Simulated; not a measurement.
# Calculations on AlNH$_{5}$O$_{2}$Cl

### Relaxation

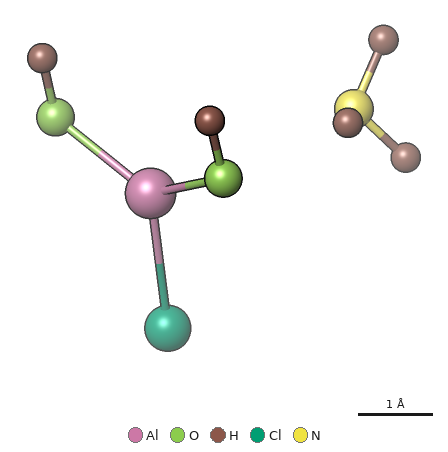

Starting structure of AlNH5O2Cl. A ball-and-stick model, seen at a tilt.

The run was meant to prepare an end point of a later path (reaction) calculation, from a guessed geometry; whether the relaxed structure still is that end point isn't judged here.

Computed with RKS PBE-D4/cc-pVDZ.

Input file:
```yaml
crystal:
  periodic: [false, false, false]
  atoms:
    - { symbol: Al, position_ang: [-0.006061, -0.447708, -0.013647] }
    - { symbol: O, position_ang: [-0.027418, -0.389407, 1.756213] }
    - { symbol: H, position_ang: [-0.903527, -0.406561, 2.186373] }
    - { symbol: Cl, position_ang: [1.901918, -0.678616, -0.910456] }
    - { symbol: O, position_ang: [-1.392622, -0.575442, -1.053527] }
    - { symbol: H, position_ang: [-2.277939, -0.563227, -0.646932] }
    - { symbol: "N", position_ang: [0.448201, 2.463794, 0.944047] }
    - { symbol: H, position_ang: [1.419213, 2.805694, 0.97634] }
    - { symbol: H, position_ang: [-0.154608, 3.268238, 1.163407] }
    - { symbol: H, position_ang: [0.358343, 1.791235, 1.740982] }
basis:
  gaussian: { orbitals: cc-pVDZ }
hamiltonian:
  xc: pbe
  dispersion: d4
relax:
  f_tol: 0.03
  max_steps: 50
```

Run as
```bash
dft run input.yaml --threads 2 --pin off --max-ram 3072MiB --backend cpu --events-out ev --progress --plain --runs-dir out
```

Q: Where does the relaxation end?

A: After 18 accepted moves (21 points after the start) the energy has fallen by 27.4 kcal/mol. The largest force component goes from 0.86 to 0.012 eV/Å. The line search rejected the trial steps at points 7, 14, 18 of the run, counted from 0. The largest move after the best rigid fit is that of H3, 1.36 Å. Largest moves by element: H 1.36 Å, O 1.17 Å, Al 0.71 Å, Cl 0.47 Å, N 0.45 Å. Near-neighbour distances that change, for instance: Al1–N7 3.098 → 2.039 Å, Al1–Cl4 2.121 → 2.184 Å, Al1–O5 1.738 → 1.759 Å, N7–H10 1.047 → 1.030 Å. New bonds form, among them: Al1–N7 (3.10 → 2.04 Å). Bond angles that change, for instance: O2–Al1–O5 126.2° → 120.1°, H8–N7–H10 105.7° → 107.9°. Among other motions, groups turn about Al1–O2 by about 145°, Al1–O5 by about 85°. The run took 43 s on 2 threads of Intel(R) Xeon(R) Platinum 8488C (Sapphire Rapids), on a shared host, peak memory 0.18 GiB.

Final geometry:

```xyz
10

Al   -0.1033    0.1010    0.4207
O    -0.4375   -0.5604    2.0168
H     0.1033   -1.3225    2.2891
Cl    1.7745   -0.5642   -0.4750
O    -1.4288    0.5254   -0.6542
H    -1.9647   -0.1889   -1.0391
N     0.3093    2.0529    0.8436
H     1.2714    2.3169    0.5869
H    -0.3395    2.6501    0.3089
H     0.1810    2.2578    1.8451
```

After the run, drawn alike:

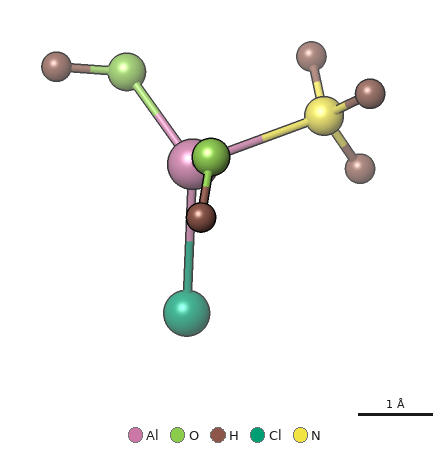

Limits of the set-up: the start holds two separate molecules, 2.2 Å apart at their closest, whose relative position is a soft coordinate.

### Relaxation

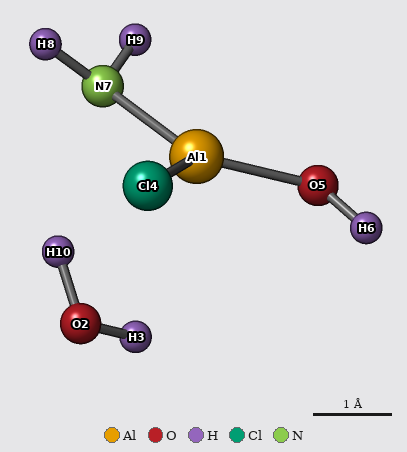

This is the input geometry for a relaxation of AlNH5O2Cl. A ball-and-stick model, seen at a tilt.

The run was meant to prepare an end point of a later path (reaction) calculation, from a guessed geometry; whether the relaxed structure still is that end point isn't judged here.

Computed with RKS PBE-D4/cc-pVDZ.

Input
```yaml
crystal:
  periodic: [false, false, false]
  atoms:
    - { symbol: Al, position_ang: [0.1153, 0.544021, -0.318877] }
    - { symbol: O, position_ang: [0.029362, -0.23427, 2.536374] }
    - { symbol: H, position_ang: [-0.949589, -0.254314, 2.585756] }
    - { symbol: Cl, position_ang: [1.840686, -0.539552, -0.934033] }
    - { symbol: O, position_ang: [-1.533245, 0.137615, -0.680944] }
    - { symbol: H, position_ang: [-1.726371, -0.724373, -1.089097] }
    - { symbol: "N", position_ang: [0.388306, 2.147417, 0.633522] }
    - { symbol: H, position_ang: [1.316621, 2.573313, 0.521513] }
    - { symbol: H, position_ang: [-0.319919, 2.881843, 0.50499] }
    - { symbol: H, position_ang: [0.204348, 0.736299, 2.383594] }
basis:
  gaussian: { orbitals: cc-pVDZ }
hamiltonian:
  xc: pbe
  dispersion: d4
relax:
  f_tol: 0.03
  max_steps: 50
```

Command:
```bash
dft run input.yaml --threads 2 --pin off --max-ram 3072MiB --backend cpu --events-out ev --progress --plain --runs-dir out
```

Question: Predict the outcome.

Answer: Over 10 geometry steps the energy falls by 15.8 kcal/mol. The largest force component goes from 1.2 to 0.02 eV/Å. The largest move after the best rigid fit is that of O2, 0.52 Å. Largest moves by element: O 0.52 Å, Al 0.43 Å, H 0.36 Å, Cl 0.16 Å, N 0.13 Å. Among the contacts that change: Al1–O2 2.961 → 2.020 Å, Al1–H10 2.711 → 2.120 Å, O2–H10 0.998 → 1.032 Å, Al1–Cl4 2.128 → 2.153 Å. New bonds form, among them: Al1–O2 (2.96 → 2.02 Å). Bond angles that change, for instance: Cl4–Al1–O5 126.2° → 121.3°, H3–O2–H10 101.7° → 106.5°, Al1–N7–H8 115.4° → 118.5°. Among other motions, groups turn about Al1–O5 by about 25°. The run took 21 s on 2 threads of Intel(R) Xeon(R) Platinum 8488C (Sapphire Rapids) (shared host), peak memory 0.17 GiB.

History of the run:

```json
{"step": "0", "E − E(0), kcal/mol": "0.00", "largest force component, eV/Å": "1.2078"}
{"step": "1", "E − E(0), kcal/mol": "-5.18", "largest force component, eV/Å": "0.9696"}
{"step": "2", "E − E(0), kcal/mol": "-11.20", "largest force component, eV/Å": "1.3173"}
{"step": "3", "E − E(0), kcal/mol": "-12.87", "largest force component, eV/Å": "1.4322"}
{"step": "4", "E − E(0), kcal/mol": "-15.15", "largest force component, eV/Å": "0.3643"}
{"step": "5", "E − E(0), kcal/mol": "-15.55", "largest force component, eV/Å": "0.1583"}
{"step": "6", "E − E(0), kcal/mol": "-15.76", "largest force component, eV/Å": "0.1719"}
{"step": "7", "E − E(0), kcal/mol": "-15.81", "largest force component, eV/Å": "0.0978"}
{"step": "8", "E − E(0), kcal/mol": "-15.83", "largest force component, eV/Å": "0.0381"}
{"step": "9", "E − E(0), kcal/mol": "-15.84", "largest force component, eV/Å": "0.0886"}
{"step": "10", "E − E(0), kcal/mol": "-15.84", "largest force component, eV/Å": "0.0199"}
```

Final geometry:

```xyz
10

Al    0.1114    0.3942    0.0799
O     0.0787   -0.0663    2.0467
H    -0.8264   -0.3325    2.3147
Cl    1.7701   -0.6381   -0.8253
O    -1.5419    0.0425   -0.3838
H    -1.6898   -0.5880   -1.1098
N     0.3711    2.1163    0.7587
H     1.2969    2.5498    0.6535
H    -0.3203    2.8275    0.4864
H     0.1156    0.9626    2.1219
```

The end point in the same view:

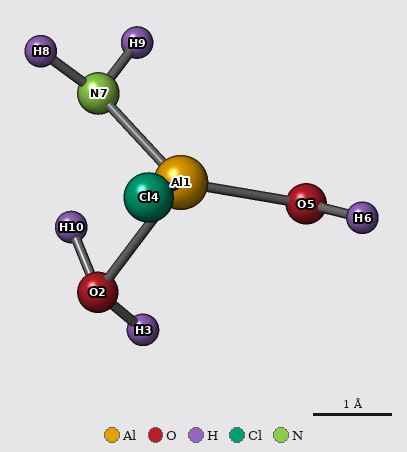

Limits of the set-up: the start holds two separate molecules, 2.3 Å apart at their closest, whose relative position is a soft coordinate.

### Path

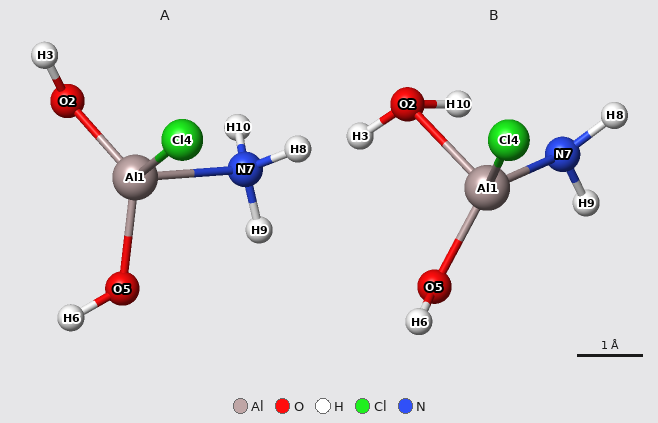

The two relaxed end points of a path for AlNH$_{5}$O$_{2}$Cl. A ball-and-stick model, seen at a tilt.

The calculation used RKS PBE-D4/cc-pVDZ.

Set-up: 9 movable images; climbing image; force threshold 0.05 eV/Å; iteration limit 60.

Start:
```xyz
10

Al   -0.1289    0.1009    0.4281
O    -0.4719   -0.5301    2.0346
H     0.0424   -1.3092    2.3102
Cl    1.7133   -0.6446   -0.4781
O    -1.4481    0.5637   -0.6387
H    -2.0144   -0.1339   -1.0104
N     0.3614    2.0402    0.8251
H     1.3302    2.2647    0.5563
H    -0.2697    2.6558    0.2901
H     0.2510    2.2606    1.8255
```

End:
```xyz
10

Al    0.0787    0.3952    0.0697
O     0.0883   -0.0946    2.0296
H    -0.8190   -0.3237    2.3234
Cl    1.6584   -0.6968   -0.9043
O    -1.6031    0.1262   -0.3444
H    -1.8030   -0.4854   -1.0741
N     0.4387    2.0927    0.7643
H     1.3796    2.4854    0.6350
H    -0.2277    2.8387    0.5251
H     0.1747    0.9303    2.1184
```

Predict the minimum-energy path and its barrier.

The energy climbs by 0.86 eV to image 9 and then falls by 0.02 eV, so the end point sits at +0.84 eV. A hydrogen atom shifts from one atom to another. Breaking: N7–H10 (1.03 → 1.50 at the top → 1.80 Å). Forming: O2–H10 (2.89 → 1.13 at the top → 1.03 Å). The band is converged. At the top, the vibrational analysis gives one imaginary mode (430i cm⁻¹), as a transition state must have.

Energies of the converged images:

```json
{"image": "0", "path (Å)": "0.00", "E (eV)": "0.000"}
{"image": "1", "path (Å)": "0.34", "E (eV)": "0.003"}
{"image": "2", "path (Å)": "0.68", "E (eV)": "0.004"}
{"image": "3", "path (Å)": "1.01", "E (eV)": "0.000"}
{"image": "4", "path (Å)": "1.35", "E (eV)": "0.011"}
{"image": "5", "path (Å)": "1.69", "E (eV)": "0.052"}
{"image": "6", "path (Å)": "2.03", "E (eV)": "0.125"}
{"image": "7", "path (Å)": "2.37", "E (eV)": "0.257"}
{"image": "8", "path (Å)": "2.71", "E (eV)": "0.612"}
{"image": "9", "path (Å)": "3.05", "E (eV)": "0.860"}
{"image": "10", "path (Å)": "3.40", "E (eV)": "0.844"}
```

The geometry at the top of the path:

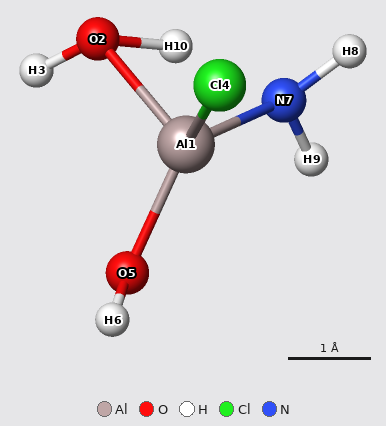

The run took 6.3 min on 2 threads of Intel(R) Xeon(R) Platinum 8488C (Sapphire Rapids) (shared host), peak memory 0.18 GiB.
